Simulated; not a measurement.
**Run report: AlSiN, geometry relaxation**

- system: AlSiN (slab, 3 atoms in the cell)
- method: DFT PBE+D3(BJ), scalar-relativistic, plane waves, PAW, PAW set soft_1, spin-polarised

The input holds or restrains some coordinates. Forces given for the steps count only the free coordinates. Figures and captions count atoms from 1; the log counts them from 0 in places.

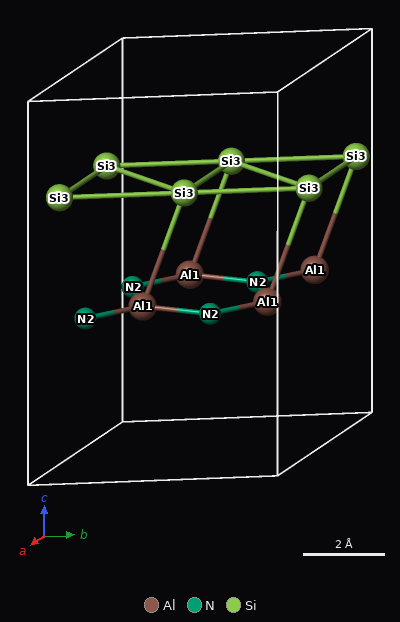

Fig. 1: The input geometry (ball-and-stick view of the 2 × 2 repeat of the cell, with the vacuum cut short, seen slightly off an axis; atoms are numbered from 1 in the order of the input). An atom can appear more than once, as a periodic image.

## Input file
```yaml
crystal:
  lattice:
    - [3.1210849957, 0.0, 0.0]
    - [-1.5605424979, 2.7029388937, 0.0]
    - [0.0, 0.0, 15.5]
  atoms:
    - { symbol: Al, position: [0.3333333333, 0.6666666667, 0.2580645161] }
    - { symbol: "N", position: [0.6666666667, 0.3333333333, 0.2580645161] }
    - { symbol: Si, position: [0.3333333333, 1.0, 0.4438709677], spin: 2.0 }
basis:
  ecutwfc: 420
kpoints:
  mp_grid: { grid: [9, 9, 1] }
hamiltonian:
  xc: pbe
  pseudopotentials: { kind: paw, paw: { folder: soft_1 } }
  dispersion: d3bj
scf:
  occupations: { method: gaussian, width: 0.05 }
output:
  forces: true
  eigenvalues: true
  populations: true
magnetization:
  spin_polarized: true
relax:
  adjacent_minimum: "off"
  f_tol: 0.025
  max_steps: 16
  constraints: [{ sites: [0, 1] }, { sites: [2], fix: xy }]
efield:
  axis: 3
  dipole_correction: true
  ramp_width: 0.04
```

Machine: 1 thread of Intel Xeon (Sapphire Rapids), 32 GiB of memory available, shared host.

Launch command:
```bash
dft run input.yaml --threads 1 --pin off --max-ram 3072MiB --backend cpu --events-out ev --progress --plain --runs-dir out
```

## What the program printed
```
Engine: dft, x86_64-unknown-linux-gnu
Pseudopotentials: kind: paw
Pseudopotential: Al, paw, valence charge 3, recommended cutoff 420 eV (normal), [file]
Pseudopotential: N, paw, valence charge 5, recommended cutoff 420 eV (normal), [file]
Pseudopotential: Si, paw, valence charge 4, recommended cutoff 420 eV (normal), [file]
Functional definition: PBE
  parameter kappa = 0.804
  parameter beta = 0.06672455060314922
  exchange = pbe_x(kappa = kappa, mu = beta*pi^2/3)
  correlation = pbe_c(beta = beta)
Crystal: 3 atoms, lattice volume = 130.760 Å³
Basis set: ecut = 420 eV, 2523 PW (Γ), exchange–correlation on 48×48×216 points (8 copies of the dense FFT grid, shifted against one another)
Bands: 11, of which v1, the nominal top of the filled ones, is band 6 counted from 1 (5 counted from 0)
Symmetry: 1 space group operations
k-points: 41 of 81 (time reversal used)
Non-local potential: Al, projectors of the file, l = 0: 2, l = 1: 2, l = 2: 1
Non-local potential: N, projectors of the file, l = 0: 2, l = 1: 2, l = 2: 1
Non-local potential: Si, projectors of the file, l = 0: 2, l = 1: 2, l = 2: 1
PAW form: soft (Blöchl's): semilocal exchange-correlation on the pseudo side does not see the compensation charge
PAW one-centre angular grid: Al, 110 points (default); XC on 64 Gauss nodes
PAW one-centre angular grid: N, 110 points (default); XC on 64 Gauss nodes
PAW one-centre angular grid: Si, 110 points (default); XC on 64 Gauss nodes
Initial density: superposition of atomic densities (neutral atoms: chi_scale 0, normalization atom)
Starting moments: Σ|m| = 2 μB on 1 of 3 sites
Initial wavefunctions: pseudopotential atomic-orbital guess
Functional: x = pbe(κ = 0.804, μ = 0.2195149727645171), c = pbe(β = 0.06672455060314922)
SCF iter   1: F=—  HF=-1561.284094 eV  |F-HF|=—  |Δ(HF+E_count)|=         —  Δρ=4.70e-2 (↑4.70e-2 ↓4.43e-2)  dr2=1.54e1  dr2_m=2.51e-1  M=0.559 μB ∫|m|=0.581 μB  β_m=0.30  ethr=3.10e-3  p=-0.000 e·Å  D=-5.56e-7 V/Å  ΔV_dip=0.00 eV  dr2_dipole=3.93e-1  V_vac-E_F(+/−)=5.90/5.90 eV  ⟨swp⟩=8.4  Hψ=8048  notcnv=0
efield: sawtooth ramp at fractional position 0.8310 (placed from the atoms, in the widest stretch of the axis that holds none; the zero of the levels goes with the place), width 0.0400; the density the first Hamiltonian is built on has a dipole p = -0.000 e·Å; the dipole correction subtracts the counter field D = -5.56e-7 V/Å, which shifts the + side's vacuum level by +0.00 eV against the − side's; the planar-averaged density in the ramp window peaks in size at 1.9e-5 e/Å³
preconditioner: auto → none  [insulator: Δε(μ)=0.055 eV  Ē_g=9.855 eV  σ=0.050 eV  W_gap=0.56  n_scr=8 (ndim 8)  ℏωp=10.3 eV  f_vac=0.495  D(μ)=0.78/eV (n_scr^D=4)  ε∞_Penn≈2.1]
SCF iter   2: F=—  HF=-1558.654649 eV  |F-HF|=—  |Δ(HF+E_count)|=    2.63e0  Δρ=2.38e-2 (↑2.29e-2 ↓2.38e-2)  dr2=1.07e1  dr2_m=1.15e-1  M=0.534 μB ∫|m|=0.712 μB  β_m=0.30  ethr=3.10e-3  p=0.226 e·Å  D=3.13e-1 V/Å  ΔV_dip=-4.85 eV  dr2_dipole=4.92e0  V_vac-E_F(+/−)=2.75/7.60 eV  ⟨swp⟩=4.5  Hψ=3266  notcnv=0  defer=73  κ⁻¹=1.0e0(r=1)
SCF iter   3: F=—  HF=-1558.255885 eV  |F-HF|=—  |Δ(HF+E_count)|=   3.99e-1  Δρ=1.54e-2 (↑1.54e-2 ↓1.13e-2)  dr2=3.35e0  dr2_m=7.19e-2  M=0.499 μB ∫|m|=0.526 μB  β_m=0.30  ethr=3.10e-3  p=-0.175 e·Å  D=-2.42e-1 V/Å  ΔV_dip=3.76 eV  dr2_dipole=1.30e0  V_vac-E_F(+/−)=5.73/1.98 eV  ⟨swp⟩=4.4  Hψ=2875  notcnv=0  defer=57  κ⁻¹=5.4e-2(r=2)
SCF iter   4: F=—  HF=-1557.754061 eV  |F-HF|=—  |Δ(HF+E_count)|=   5.02e-1  Δρ=1.00e-2 (↑1.00e-2 ↓8.74e-3)  dr2=3.37e-1  dr2_m=5.20e-2  M=0.362 μB ∫|m|=0.369 μB  β_m=0.30  ethr=3.10e-3  p=-0.043 e·Å  D=-6.01e-2 V/Å  ΔV_dip=0.93 eV  dr2_dipole=3.65e-2  V_vac-E_F(+/−)=4.91/3.98 eV  ⟨swp⟩=3.2  Hψ=2059  notcnv=0  defer=66  κ⁻¹=4.6e-4(r=3)
SCF iter   5: F=—  HF=-1557.775672 eV  |F-HF|=—  |Δ(HF+E_count)|=   2.16e-2  Δρ=7.79e-3 (↑6.32e-3 ↓7.79e-3)  dr2=2.32e-1  dr2_m=3.04e-2  M=0.325 μB ∫|m|=0.330 μB  β_m=0.30  ethr=2.81e-3  p=-0.014 e·Å  D=-1.90e-2 V/Å  ΔV_dip=0.29 eV  dr2_dipole=5.68e-2  V_vac-E_F(+/−)=4.51/4.22 eV  ⟨swp⟩=3.1  Hψ=2142  notcnv=0  defer=77  κ⁻¹=2.7e-4(r=4)
SCF iter   6: F=—  HF=-1557.771543 eV  |F-HF|=—  |Δ(HF+E_count)|=   4.13e-3  Δρ=4.45e-3 (↑4.06e-3 ↓4.45e-3)  dr2=1.44e-2  dr2_m=1.93e-2  M=0.261 μB ∫|m|=0.267 μB  β_m=0.30  ethr=1.93e-3  p=-0.033 e·Å  D=-4.55e-2 V/Å  ΔV_dip=0.71 eV  dr2_dipole=3.79e-3  V_vac-E_F(+/−)=4.62/3.91 eV  ⟨swp⟩=1.4  Hψ=1501  notcnv=0  defer=77  κ⁻¹=1.3e-4(r=5)
SCF iter   7: F=—  HF=-1557.790645 eV  |F-HF|=—  |Δ(HF+E_count)|=   1.91e-2  Δρ=3.06e-3 (↑3.06e-3 ↓3.05e-3)  dr2=7.95e-4  dr2_m=1.10e-2  M=0.247 μB ∫|m|=0.249 μB  β_m=0.30  ethr=1.20e-4  p=-0.041 e·Å  D=-5.62e-2 V/Å  ΔV_dip=0.87 eV  dr2_dipole=3.78e-5  V_vac-E_F(+/−)=4.60/3.73 eV  ⟨swp⟩=2.7  Hψ=1395  notcnv=0  defer=78  κ⁻¹=4.3e-6(r=6)
SCF iter   8: F=—  HF=-1557.801630 eV  |F-HF|=—  |Δ(HF+E_count)|=   1.10e-2  Δρ=2.23e-3 (↑2.23e-3 ↓2.21e-3)  dr2=5.38e-4  dr2_m=5.79e-3  M=0.247 μB ∫|m|=0.248 μB  β_m=0.66  ethr=6.63e-6  p=-0.041 e·Å  D=-5.67e-2 V/Å  ΔV_dip=0.88 eV  dr2_dipole=1.17e-5  V_vac-E_F(+/−)=4.58/3.71 eV  ⟨swp⟩=2.4  Hψ=1219  notcnv=0  defer=78
Mixer restart at iter 8: flushing history
spin-set hold released at iteration 8 (site moments contracting): the magnetisation degrees of freedom join the quasi-Newton model from the next iteration; the mixer history was flushed
SCF iter   9: F=—  HF=-1557.812160 eV  |F-HF|=—  |Δ(HF+E_count)|=   1.05e-2  Δρ=9.86e-4 (↑9.86e-4 ↓8.74e-4)  dr2=4.83e-4  dr2_m=9.76e-4  M=0.247 μB ∫|m|=0.248 μB  β_m=1.20  ethr=4.48e-6  p=-0.042 e·Å  D=-5.84e-2 V/Å  ΔV_dip=0.90 eV  dr2_dipole=2.36e-5  V_vac-E_F(+/−)=4.56/3.65 eV  ⟨swp⟩=2.0  Hψ=1237  notcnv=0  defer=78  κ⁻¹=1.0e0(r=1)
density mixer auto → broyden: no gap read (density of states about μ 0.72 of a free-electron gas's, 8 screened modes)
SCF iter  10: F=—  HF=-1557.814061 eV  |F-HF|=—  |Δ(HF+E_count)|=   1.90e-3  Δρ=2.07e-4 (↑1.59e-4 ↓2.07e-4)  dr2=6.88e-4  dr2_m=3.32e-6  M=0.245 μB ∫|m|=0.246 μB  β_m=1.20  ethr=4.03e-6  p=-0.040 e·Å  D=-5.47e-2 V/Å  ΔV_dip=0.85 eV  dr2_dipole=3.13e-4  V_vac-E_F(+/−)=4.53/3.69 eV  ⟨swp⟩=2.0  Hψ=1474  notcnv=0  defer=78  κ⁻¹=5.6e-1(r=2)
SCF iter  11: F=—  HF=-1557.813909 eV  |F-HF|=—  |Δ(HF+E_count)|=   1.52e-4  Δρ=1.11e-4 (↑1.11e-4 ↓1.01e-4)  dr2=8.11e-5  dr2_m=1.31e-6  M=0.245 μB ∫|m|=0.246 μB  β_m=1.20  ethr=4.03e-6  p=-0.043 e·Å  D=-5.88e-2 V/Å  ΔV_dip=0.91 eV  dr2_dipole=4.61e-6  V_vac-E_F(+/−)=4.56/3.65 eV  ⟨swp⟩=1.6  Hψ=1050  notcnv=0  defer=72  κ⁻¹=1.9e-2(r=3)
SCF iter  12: F=—  HF=-1557.813855 eV  |F-HF|=—  |Δ(HF+E_count)|=   5.44e-5  Δρ=4.68e-5 (↑4.28e-5 ↓4.68e-5)  dr2=8.04e-6  dr2_m=3.76e-7  M=0.245 μB ∫|m|=0.246 μB  β_m=1.20  ethr=1.30e-7  p=-0.042 e·Å  D=-5.87e-2 V/Å  ΔV_dip=0.91 eV  dr2_dipole=2.79e-7  V_vac-E_F(+/−)=4.57/3.66 eV  ⟨swp⟩=10.3  Hψ=7744  notcnv=0  κ⁻¹=4.7e-3(r=4)
SCF iter  13: F=—  HF=-1557.813844 eV  |F-HF|=—  |Δ(HF+E_count)|=   1.09e-5  Δρ=2.06e-5 (↑1.93e-5 ↓2.06e-5)  dr2=1.55e-6  dr2_m=4.01e-8  M=0.245 μB ∫|m|=0.247 μB  β_m=1.20  ethr=6.70e-8  p=-0.043 e·Å  D=-5.89e-2 V/Å  ΔV_dip=0.91 eV  dr2_dipole=1.14e-14  V_vac-E_F(+/−)=4.57/3.66 eV  ⟨swp⟩=5.9  Hψ=4255  notcnv=0  κ⁻¹=2.8e-4(r=5)
SCF iter  14: F=—  HF=-1557.813842 eV  |F-HF|=—  |Δ(HF+E_count)|=   1.78e-6  Δρ=9.71e-6 (↑9.25e-6 ↓9.71e-6)  dr2=2.49e-7  dr2_m=1.86e-8  M=0.245 μB ∫|m|=0.247 μB  β_m=1.20  ethr=1.29e-8  p=-0.042 e·Å  D=-5.88e-2 V/Å  ΔV_dip=0.91 eV  dr2_dipole=2.57e-9  V_vac-E_F(+/−)=4.57/3.66 eV  ⟨swp⟩=5.4  Hψ=3900  notcnv=0  κ⁻¹=7.1e-5(r=6)
SCF iter  15: F=-1557.813842 eV  HF=-1557.813842 eV  |F-HF|=5.54e-8  |Δ(HF+E_count)|=   2.03e-7  Δρ=3.70e-6 (↑3.36e-6 ↓3.70e-6)  dr2=4.17e-8  dr2_m=1.08e-9  M=0.245 μB ∫|m|=0.247 μB  ethr=2.07e-9  p=-0.042 e·Å  D=-5.88e-2 V/Å  ΔV_dip=0.91 eV  dr2_dipole=6.92e-11  V_vac-E_F(+/−)=4.57/3.66 eV  ⟨swp⟩=4.0  Hψ=3421  notcnv=0
SCF 1 converged in 15 iterations: F = -1557.813842 eV  dr2 = 4.17e-8
  greatest PAW one-centre occupation: 0.800 electrons in one spin orbital (limit 2), on the N atom at site 1 (counted from 0), in its partial waves of l = 0
relax step   1: F+E_penalty+E_count = -1557.81384201 eV  Δ(F+E_penalty+E_count) = +0.000e0 eV  max|allowed force component| = 1.976e-2 eV/Å  Δτ_max = 0.0000 Å  (15 SCF iters, dr2 threshold 1.56e-5 eV, accepted)
Initial density: handed on by an earlier stage of this run
Starting moments: Σ|m| = 2 μB on 1 of 3 sites; this step starts from the density that it was given
Initial wavefunctions: those handed on with the density
iter 1 solved again at ethr=3.48e-10 eV; its pass at ethr=3.10e-3 eV (dr2=4.17e-8 eV) is discarded
SCF iter   1: F=—  HF=-1557.813842 eV  |F-HF|=—  |Δ(HF+E_count)|=         —  Δρ=3.70e-6 (↑3.36e-6 ↓3.70e-6)  dr2=4.18e-8  dr2_m=1.08e-9  M=0.245 μB ∫|m|=0.247 μB  β_m=1.20  ethr=3.48e-10  p=-0.042 e·Å  D=-5.88e-2 V/Å  ΔV_dip=0.91 eV  dr2_dipole=6.59e-11  V_vac-E_F(+/−)=4.57/3.66 eV  ⟨swp⟩=1.0  Hψ=3772  notcnv=0
efield: sawtooth ramp at fractional position 0.8310 (handed on by an earlier solve), width 0.0400; the density the first Hamiltonian is built on has a dipole p = -0.042 e·Å; the dipole correction subtracts the counter field D = -5.88e-2 V/Å, which shifts the + side's vacuum level by +0.91 eV against the − side's; the planar-averaged density in the ramp window peaks in size at 7.1e-6 e/Å³
preconditioner: auto → LDOS  [metal: Δε(μ)=0.047 eV  Ē_g=9.644 eV  σ=0.050 eV  W_gap=0.49  n_scr=8 (ndim 8)  ℏωp=11.2 eV  f_vac=0.523  D(μ)=1.26/eV (n_scr^D=6)]
spin=Collinear: LDOS preconditioning applied to the charge; magnetization (m = ρ↑ − ρ↓) channel mixes plain (no charge-response kernel on spin).
iter 2 did not close the SCF: its close was put off for a magnetic moment that had not settled (scf_convergence_deferred on its scf_iter line)
SCF iter   2: F=-1557.813842 eV  HF=-1557.813842 eV  |F-HF|=3.16e-8  |Δ(HF+E_count)|=   3.00e-8  Δρ=2.45e-6 (↑2.37e-6 ↓2.45e-6)  dr2=2.24e-8  dr2_m=1.58e-10  M=0.245 μB ∫|m|=0.247 μB  β_m=0.64  ethr=3.48e-10  p=-0.042 e·Å  D=-5.88e-2 V/Å  ΔV_dip=0.91 eV  dr2_dipole=2.45e-10  V_vac-E_F(+/−)=4.57/3.66 eV  ⟨swp⟩=2.7  Hψ=3204  notcnv=0
density mixer auto → msr1: a metal under ldos (density of states about μ 0.73 of a free-electron gas's, 8 screened modes)
iter 3 did not close the SCF: its close was put off for a magnetic moment that had not settled (scf_convergence_deferred on its scf_iter line)
SCF iter   3: F=-1557.813842 eV  HF=-1557.813842 eV  |F-HF|=2.94e-9  |Δ(HF+E_count)|=   3.55e-8  Δρ=7.50e-7 (↑7.50e-7 ↓7.44e-7)  dr2=4.28e-10  dr2_m=5.63e-10  M=0.245 μB ∫|m|=0.247 μB  β_m=0.71  ethr=1.86e-10  p=-0.042 e·Å  D=-5.88e-2 V/Å  ΔV_dip=0.91 eV  dr2_dipole=1.12e-11  V_vac-E_F(+/−)=4.57/3.66 eV  ⟨swp⟩=2.6  Hψ=3456  notcnv=0
iter 4 did not close the SCF: its close was put off for a magnetic moment that had not settled (scf_convergence_deferred on its scf_iter line)
SCF iter   4: F=-1557.813842 eV  HF=-1557.813842 eV  |F-HF|=5.96e-10  |Δ(HF+E_count)|=   3.25e-9  Δρ=4.80e-7 (↑4.80e-7 ↓3.77e-7)  dr2=1.37e-10  dr2_m=2.04e-10  M=0.245 μB ∫|m|=0.247 μB  β_m=0.86  ethr=3.56e-12  p=-0.042 e·Å  D=-5.88e-2 V/Å  ΔV_dip=0.91 eV  dr2_dipole=2.73e-11  V_vac-E_F(+/−)=4.57/3.66 eV  ⟨swp⟩=1.6  Hψ=2985  notcnv=0
iter 5 did not close the SCF: its close was put off for a magnetic moment that had not settled (scf_convergence_deferred on its scf_iter line)
SCF iter   5: F=-1557.813842 eV  HF=-1557.813842 eV  |F-HF|=1.57e-11  |Δ(HF+E_count)|=  8.74e-10  Δρ=3.00e-7 (↑3.00e-7 ↓1.84e-7)  dr2=1.71e-10  dr2_m=5.33e-11  M=0.245 μB ∫|m|=0.247 μB  β_m=0.93  ethr=1.14e-12  p=-0.042 e·Å  D=-5.88e-2 V/Å  ΔV_dip=0.91 eV  dr2_dipole=1.66e-11  V_vac-E_F(+/−)=4.57/3.66 eV  ⟨swp⟩=1.3  Hψ=3001  notcnv=0
SCF iter   6: F=-1557.813842 eV  HF=-1557.813842 eV  |F-HF|=4.64e-11  |Δ(HF+E_count)|=  2.28e-10  Δρ=6.54e-8 (↑6.54e-8 ↓6.10e-8)  dr2=5.49e-11  dr2_m=2.12e-12  M=0.245 μB ∫|m|=0.247 μB  ethr=1.14e-12  p=-0.042 e·Å  D=-5.88e-2 V/Å  ΔV_dip=0.91 eV  dr2_dipole=1.91e-11  V_vac-E_F(+/−)=4.57/3.66 eV  ⟨swp⟩=1.4  Hψ=2854  notcnv=0
SCF 2 converged in 6 iterations: F = -1557.813842 eV  dr2 = 5.49e-11
relax step   2: F+E_penalty+E_count = -1557.81384202 eV  Δ(F+E_penalty+E_count) = -1.445e-8 eV  max|allowed force component| = 1.976e-2 eV/Å  Δτ_max = 0.0000 Å  (6 SCF iters, accepted)
```

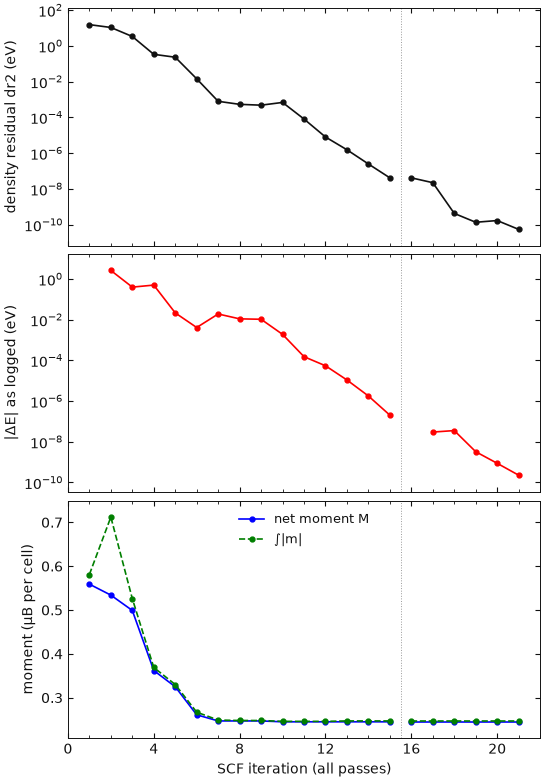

Fig. 2: Convergence of the self-consistent field: density residual dr2, size of the energy change and magnetic moment against the SCF iteration. The dotted lines part the SCF passes of the relaxation: geometry steps, rejected trials and re-solves on a re-selected basis. The passes take 15 and 6 iterations. The net moment goes from 0.6 to 0.2 μB per cell.

```
SCF converged after 6 iterations
Magnetization: 0.2451 μB (6.1226 up, 5.8774 down)
Absolute magnetization: 0.2467 μB (∫|ρ↑−ρ↓|, with the PAW one-centre terms)
Spin contamination: 0.0005 ħ² per cell (⟨S²⟩ above its minimum at these occupations)
Per-site moments (μB) at R_I (Å): [(0.000348705546618328, 0.743308195676211), (0.019266658735040344, 0.743308195676211), (0.12290622296399131, 1.2631361860068733)]
Free energy (F): -1557.813842 eV
Harris-Foulkes:  -1557.813842 eV  (|F-HF|=4.64e-11)
Internal energy: -1557.812266 eV  (E = F + TS)
E sigma→0 (E₀):  -1557.813054 eV
Entropy (-TS):   -0.001576 eV (-0.525 meV/atom)
Fermi energy:    -0.305798 eV
Dipole field:    D = -0.058791 V/Å  (p = -0.042484 e·Å, saw-weighted, corrected)
Work function:   Φ+ = 4.5680 eV   Φ− = 3.6567 eV
Levels:          The Fermi level and band energies are counted from a zero that moves with the ramp; work functions are not
--- Per-component energies (eV) ---
  E_band       = -74.313843
  E_kinetic    = 187.774454
  E_local      = -2144.919722  (includes V_loc(G=0)·N_el)
  E_nonlocal   = 67.578195
  E_hartree    = 994.471730
  E_xc         = -151.283411
  E_vxc        = -148.826754  (∫ρ·V_xc dr)
  E_paw        = -1108.198956  (= ΣΔE_a)
  E_vpaw       = -24.528249  (= ΣTr[D̂ρ^β])
  E_aug_tail   = 0.000918  (compensation charges beyond the density's cutoff)
  E_efield     = 0.001249  (sawtooth field / dipole correction)
  E_vefield    = -0.336141  (∫n·V_field dr)
  E_ewald      = 597.352793
  E_disp       = -0.589516  (pairwise vdW)
  E_smearing   = -0.001576  (= −TS)
  E_closure    = -0.000000  (closes the sum)
  Σ components = -1557.813842   (vs F -1557.813842, Δ=0.00e0)
--- Forces (eV/Å), atoms counted from 1 ---
  atom   1  Al     0.03741119    -0.01228770     0.44107563
  atom   2  N     -0.11608254    -0.16450581    -0.46083154
  atom   3  Si     0.07867114     0.17679343     0.01976291
  max |Σ_I F_I| component: 6.99e-6 eV/Å
--- Band table (eV; the first three rows and the last of 82) ---
  k-point 0 ↑: bands = ["-16.0246", "-9.7356", "-4.8574", "-3.0149", "-3.0001", "-1.7041", "1.7347", "3.4430", "3.7593", "5.5616", "5.9223"]
  k-point 1 ↑: bands = ["-15.8922", "-9.5067", "-4.6785", "-3.6715", "-3.1006", "-1.4183", "2.0542", "3.6837", "3.9869", "4.4240", "5.4361"]
  k-point 2 ↑: bands = ["-15.5285", "-8.8313", "-4.9754", "-4.1388", "-3.3311", "-0.8410", "1.6197", "2.7544", "4.2870", "4.5997", "4.7422"]
  k-point 40 ↓: bands = ["-14.7496", "-7.0641", "-6.2624", "-4.0660", "-2.9875", "-1.7591", "0.5163", "2.1577", "3.6719", "5.2623", "5.6581"]
--- Relaxed structure (2 steps of the walk, 2 accepted, 0 SCFs on fresh bases) ---
  F+E_penalty+E_count = -1557.81384202 eV   max|allowed force component| = 1.976e-2 eV/Å
  atoms:
    - { symbol: Al, position: [0.33333333329999987, 0.6666666666999999, 0.2580645161] }
    - { symbol: N, position: [0.6666666666999999, 0.3333333333, 0.2580645161] }
    - { symbol: Si, position: [0.33333333329999987, 0.9999999999999999, 0.44387096769999995] }
--- Löwdin populations: 3 sites ---
  site symbol       q [e]    m [muB]
     0     Al      1.9027     0.0042
     1      N      6.0342     0.0273
     2     Si      3.9449     0.2069
  spilling = 0.009852 (of n_electrons = 12.000000)
```

## Trajectory as extended XYZ (Å, eV, eV/Å), 2 frames, from step=1 to step=2
```
3
Lattice="3.1211 0.0000 0.0000 -1.5605 2.7029 0.0000 0.0000 0.0000 15.5000" Properties=species:S:1:pos:R:3:forces:R:3 step=1 energy=-1557.81384
Al    0.0000    1.8020    4.0000    0.0374  -0.0123   0.4411
N     1.5605    0.9010    4.0000   -0.1161  -0.1645  -0.4608
Si   -0.5202    2.7029    6.8800    0.0787   0.1768   0.0198
3
Lattice="3.1211 0.0000 0.0000 -1.5605 2.7029 0.0000 0.0000 0.0000 15.5000" Properties=species:S:1:pos:R:3:forces:R:3 step=2 energy=-1557.81384
Al    0.0000    1.8020    4.0000    0.0374  -0.0123   0.4411
N     1.5605    0.9010    4.0000   -0.1161  -0.1645  -0.4608
Si   -0.5202    2.7029    6.8800    0.0787   0.1768   0.0198
```

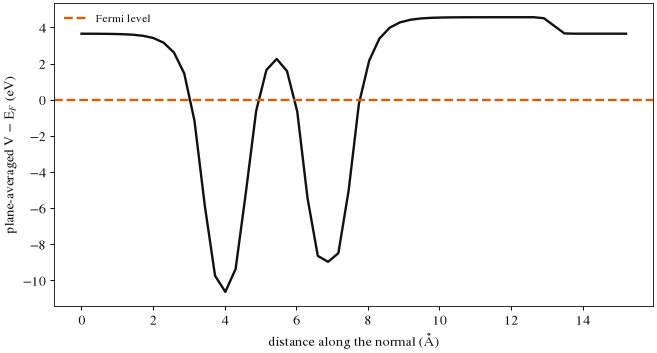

Fig. 3: Plane average of the electrostatic potential energy of an electron across the cell, from the Fermi level. The vacuum level lies 4.57 eV above the Fermi level on the upper side and 3.66 eV on the lower.

## Summary

```csv
quantity,value
outcome,converged under the restraints of the input
electrons treated,12
free energy,−1557.8138 eV
"work function, top face",4.57 eV
"work function, bottom face",3.66 eV
Fermi energy,−0.306 eV
gap on the k-point mesh,none (metallic)
net moment of the cell,0.25 μB
integrated absolute moment,0.25 μB
final volume,130.76 Å³
work function (upper face),4.57 eV
"largest force (length of the vector) at the end, held atoms and coordinates included",0.503 eV/Å
wall time,24 s
peak memory,0.53 GiB
```
